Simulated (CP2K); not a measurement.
**C3H7FGe (SMILES C=[C](F)[GeH2][CH3]): PM3**

Aim: the energy difference between two shapes of C3H7FGe at PM3, from 2 runs. 

The results are computed with CP2K 2026.2.

4 further runs of the same task are left out: 3 that didn't finish, 1 set aside as unsound or not needed.

## (1) The structure to begin with

The species is C3H7FGe (12 atoms), meant as a singlet with charge 0. As SMILES, `C=[C](F)[GeH2][CH3]`. The shape comes from a force field and isn't a relaxed structure. This is one conformer, not always the lowest.

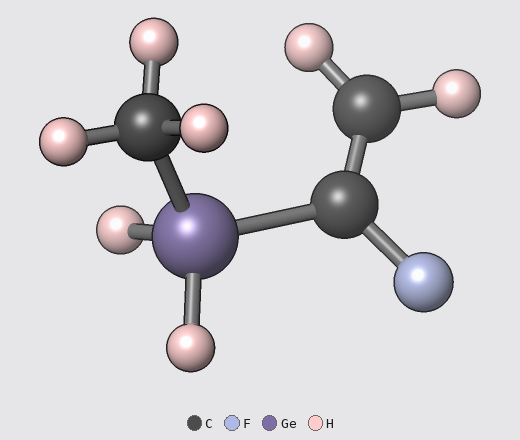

Viewed from a chosen angle; carbon dark grey, fluorine light blue, germanium purple, hydrogen pink.

## (2) Energy and gradient at PM3

cp2k_ase.py

```python
import numpy as np
from ase import Atoms
from ase.calculators.cp2k import CP2K

atoms = Atoms(['C', 'C', 'F', 'Ge', 'C', 'H', 'H', 'H', 'H', 'H', 'H', 'H'],
              positions=[(-1.550000, 1.054600, 0.567500),
                         (-0.679200, 1.151900, -0.404800),
                         (-0.446500, 2.334300, -1.041500),
                         (0.369600, -0.412700, -0.923200),
                         (1.279500, -1.115900, 0.594600),
                         (-2.142700, 2.009600, 0.840300),
                         (-1.791000, 0.167000, 1.066100),
                         (-0.661200, -1.484500, -1.425100),
                         (1.295400, -0.053000, -2.011000),
                         (1.845100, -2.013600, 0.336600),
                         (1.973800, -0.333500, 0.995600),
                         (0.584100, -1.359400, 1.439000)])
atoms.set_cell([14.1, 14.3, 13.4])
atoms.center()
cp2k_input = """
&FORCE_EVAL
 METHOD Quickstep
 &DFT
  ! Quickstep
  &QS
   METHOD PM3
   EPS_DEFAULT 1.0E-10
   &SE
    &COULOMB
     CUTOFF [angstrom] 50
     RC_RANGE [angstrom] 0
    &END COULOMB
    &EXCHANGE
     CUTOFF [angstrom] 50
     RC_RANGE [angstrom] 0
    &END EXCHANGE
   &END SE
  &END QS
  &POISSON
   PERIODIC NONE
   POISSON_SOLVER ANALYTIC
  &END POISSON
  &SCF
   SCF_GUESS ATOMIC
   EPS_SCF 1.0E-07
   MAX_SCF 150
   ADDED_MOS 2
   &DIAGONALIZATION
    ALGORITHM STANDARD
   &END DIAGONALIZATION
   &MIXING
    METHOD DIRECT_P_MIXING
    ALPHA 0.4
   &END MIXING
  &END SCF
  ! extra output
  &PRINT
   &MOMENTS
    PERIODIC F
    REFERENCE COM
    MAX_MOMENT 1
   &END MOMENTS
   &MO ON
    ENERGIES T
    OCCUPATION_NUMBERS T
    NDIGITS 6
    &EACH
     QS_SCF 0
    &END EACH
    ADD_LAST NUMERIC
   &END MO
   &HIRSHFELD OFF
   &END HIRSHFELD
  &END PRINT
 &END DFT
 &SUBSYS
 &END SUBSYS
&END FORCE_EVAL
"""
cp2k = CP2K(command="cp2k.psmp -s", label="qs", inp=cp2k_input, basis_set=None, basis_set_file=None, potential_file=None, pseudo_potential=None, xc=None, cutoff=None, max_scf=None, charge=None, uks=False,
            force_eval_method=None, print_level="LOW", poisson_solver=None, stress_tensor=False)
atoms.calc = cp2k
print("E / eV:", round(atoms.get_potential_energy(), 6))
forces = atoms.get_forces()
print(np.array2string(forces, precision=5, suppress_small=True))
print("largest force / (eV/A): %.4f" % np.linalg.norm(forces, axis=1).max())
```

Launch:

```console
$ OMP_NUM_THREADS=1 python cp2k_ase.py
```

Standard output:

```text
E / eV: -989.855287
[[-1.75606  3.00248  0.44522]
 [ 1.6905   0.65037 -1.7229 ]
 [-0.12601 -1.4629   0.58627]
 [-1.71667  0.33543 -0.41245]
 [ 0.44554  0.24285  1.61546]
 [ 0.75615 -1.69113 -0.06722]
 [-0.24558 -1.106    0.7274 ]
 [ 0.54638  0.49453  0.15887]
 [ 0.31425  0.02894 -0.34423]
 [-0.00028  0.10473  0.12196]
 [-0.39461 -0.73123 -0.30996]
 [ 0.4864   0.13193 -0.79842]]
largest force / (eV/A): 3.5067
```

qs.out (excerpt; [...] marks lines left out):

```text
CP2K| version string:                                       CP2K version 2026.2
[...]
 GLOBAL| Method name                                                        CP2K
[...]
 GLOBAL| Run type                                                   ENERGY_FORCE
[...]
 *** WARNING in qs_kind_types.F:2264 :: Information provided in the input ***
 *** file regarding BASIS for KIND <C> will be ignored!                   ***
 *** WARNING in qs_kind_types.F:2264 :: Information provided in the input ***
 *** file regarding BASIS for KIND <F> will be ignored!                   ***
 *** WARNING in qs_kind_types.F:2264 :: Information provided in the input ***
 *** file regarding BASIS for KIND <Ge> will be ignored!                  ***
 *** WARNING in qs_kind_types.F:2264 :: Information provided in the input ***
 *** file regarding BASIS for KIND <H> will be ignored!                   ***
[...]
                             - Atoms:                                         12
[...]
                             - Spherical basis functions:                     27
[...]
 Number of electrons:                                                         30
[...]
     1 P_Mix/Diag. 0.40E+00    0.0     0.81315566       -29.5641399371 -2.96E+01
[...]
    23 DIIS/Diag.  0.46E-07    0.0     0.00000007       -36.3765140606 -7.11E-14
  *** SCF run converged in    23 steps ***
  Core-core repulsion energy [eV]:                           1963.57588019908826
  Core Hamiltonian energy [eV]:                             -1577.91937970667823
  Two-electron integral energy [eV]:                        -2751.02357591714099
  Electronic energy [eV]:                                   -2953.43116766524872
  Total energy [eV]:                                         -989.85528746616058
  Atomic reference energy [eV]:                               989.48297070563115
  Heat of formation [kcal/mol]:                                -8.58582914506075
[...]
 SE_DIPOLE| Moment [Debye]         -0.09757465       1.76441578      -0.84622437
 SE_DIPOLE| Derivative [a.u.]       0.00000000       0.00000000       0.00000000
 ENERGY| Total FORCE_EVAL ( QS ) energy [hartree]            -36.376514060590971
[...]
```

It took 1.4 s on 1 thread of Arm Neoverse N1, shared host; peak memory 0.14 GiB.

## (3) The distorted shape, same level

run.py

```python
import numpy as np
from ase import Atoms
from ase.calculators.cp2k import CP2K

atoms = Atoms(['C', 'C', 'F', 'Ge', 'C', 'H', 'H', 'H', 'H', 'H', 'H', 'H'],
              positions=[(-1.579915, 1.122993, 0.501714),
                         (-0.721059, 1.112909, -0.404182),
                         (-0.284761, 2.398302, -1.049860),
                         (0.297970, -0.406239, -0.850599),
                         (1.318056, -1.048186, 0.551617),
                         (-2.083008, 1.985792, 0.820153),
                         (-1.751471, 0.154351, 1.110061),
                         (-0.705337, -1.513986, -1.355464),
                         (1.359536, -0.092266, -1.991790),
                         (1.953915, -2.010779, 0.246983),
                         (1.964052, -0.250975, 1.040966),
                         (0.631515, -1.445307, 1.425622)])
atoms.set_cell([14.0, 14.4, 13.4])
atoms.center()
cp2k_input = """
&FORCE_EVAL
    METHOD QUICKSTEP
    &DFT
        CHARGE 0
        MULTIPLICITY 1
        ! Quickstep
        &QS
            METHOD PM3
            EPS_DEFAULT 1.0E-10
            &SE
                &COULOMB
                    CUTOFF [angstrom] 50
                    RC_RANGE [angstrom] 0
                &END COULOMB
                &EXCHANGE
                    CUTOFF [angstrom] 50
                    RC_RANGE [angstrom] 0
                &END EXCHANGE
            &END SE
        &END QS
        &POISSON
            PERIODIC NONE
            POISSON_SOLVER ANALYTIC
        &END POISSON
        &SCF
            SCF_GUESS ATOMIC
            EPS_SCF 1.0E-07
            MAX_SCF 150
            ADDED_MOS 2
            &DIAGONALIZATION
                ALGORITHM STANDARD
            &END DIAGONALIZATION
            &MIXING
                METHOD DIRECT_P_MIXING
                ALPHA 0.4
            &END MIXING
        &END SCF
        &PRINT
            &MOMENTS
                PERIODIC F
                REFERENCE COM
                MAX_MOMENT 1
            &END MOMENTS
            &MO ON
                ENERGIES T
                OCCUPATION_NUMBERS T
                NDIGITS 6
                &EACH
                    QS_SCF 0
                &END EACH
                ADD_LAST NUMERIC
            &END MO
            &HIRSHFELD OFF
            &END HIRSHFELD
        &END PRINT
    &END DFT
    ! atoms, cell and kinds
    &SUBSYS
    &END SUBSYS
&END FORCE_EVAL
"""
cp2k = CP2K(command="cp2k.psmp -s", label="run", inp=cp2k_input, basis_set=None, basis_set_file=None, potential_file=None, pseudo_potential=None, xc=None, cutoff=None, max_scf=None, charge=None, uks=False,
            force_eval_method=None, print_level="LOW", poisson_solver=None, stress_tensor=False)
atoms.calc = cp2k
e = atoms.get_potential_energy()
f = atoms.get_forces()
print(f"energy = {e:.6f} eV")
print("forces (eV/angstrom):")
for s, v in zip(atoms.get_chemical_symbols(), f):
    print(f"{s:2s} {v[0]:10.5f} {v[1]:10.5f} {v[2]:10.5f}")
```

Launch:

```console
$ OMP_NUM_THREADS=1 python run.py
```

Standard output:

```text
energy = -988.647380 eV
forces (eV/angstrom):
C    -3.64306   -2.41942    5.11642
C     6.38588    5.15514   -6.76627
F    -1.86196   -5.26775    2.32276
Ge   -0.49557    0.15850   -2.43450
C     1.22637   -2.56207    3.18221
H    -0.87892    1.01654    0.59338
H    -0.08527    1.58324   -1.01258
H     0.62119    0.57221    0.19908
H    -0.78559   -0.18189    0.56006
H    -1.20826    2.30689    0.67502
H    -0.61225   -1.14348   -0.76549
H     1.33744    0.78209   -1.67008
```

run.out (excerpt; [...] marks lines left out):

```text
CP2K| version string:                                       CP2K version 2026.2
[...]
 GLOBAL| Method name                                                        CP2K
[...]
 GLOBAL| Run type                                                   ENERGY_FORCE
[...]
 *** WARNING in qs_kind_types.F:2264 :: Information provided in the input ***
 *** file regarding BASIS for KIND <C> will be ignored!                   ***
 *** WARNING in qs_kind_types.F:2264 :: Information provided in the input ***
 *** file regarding BASIS for KIND <F> will be ignored!                   ***
 *** WARNING in qs_kind_types.F:2264 :: Information provided in the input ***
 *** file regarding BASIS for KIND <Ge> will be ignored!                  ***
 *** WARNING in qs_kind_types.F:2264 :: Information provided in the input ***
 *** file regarding BASIS for KIND <H> will be ignored!                   ***
[...]
                             - Atoms:                                         12
[...]
                             - Spherical basis functions:                     27
[...]
 Number of electrons:                                                         30
[...]
     1 P_Mix/Diag. 0.40E+00    0.0     0.81497021       -29.6543143477 -2.97E+01
[...]
    22 DIIS/Diag.  0.46E-07    0.0     0.00000007       -36.3321242759 -3.55E-14
  *** SCF run converged in    22 steps ***
  Core-core repulsion energy [eV]:                           1949.08703820945288
  Core Hamiltonian energy [eV]:                             -1580.49070519766974
  Two-electron integral energy [eV]:                        -2714.48742601273943
  Electronic energy [eV]:                                   -2937.73441820403923
  Total energy [eV]:                                         -988.64737999458657
  Atomic reference energy [eV]:                               989.48297070563115
  Heat of formation [kcal/mol]:                                19.26918108662640
[...]
 SE_DIPOLE| Moment [Debye]          0.03103354       2.18679365      -1.07983822
 SE_DIPOLE| Derivative [a.u.]       0.00000000       0.00000000       0.00000000
 ENERGY| Total FORCE_EVAL ( QS ) energy [hartree]            -36.332124275861986
[...]
```

Wall time 1.4 s (1 thread of Arm Neoverse N1, shared host); peak memory 0.14 GiB.

## (4) Outcome

Level: PM3.

| quantity | value |
| --- | --- |
| first shape: total energy | -36.37651 Eh |
| first shape: dipole moment | 1.96 D |
| first shape: HOMO energy | -10.37 eV |
| first shape: LUMO energy | -0.52 eV |
| first shape: HOMO–LUMO gap | 9.85 eV |
| first shape: heat of formation | -8.6 kcal/mol |
| distorted shape: total energy | -36.33212 Eh |
| distorted shape: dipole moment | 2.44 D |
| distorted shape: HOMO energy | -10.88 eV |
| distorted shape: LUMO energy | -0.45 eV |
| distorted shape: HOMO–LUMO gap | 10.44 eV |
| distorted shape: heat of formation | 19.3 kcal/mol |
| energy change with the atoms displaced | 1.208 eV |

What this shows: With the atoms displaced the energy rises by 1.21 eV (117 kJ/mol). The first shape isn't relaxed at this level, so the change isn't measured from a minimum.
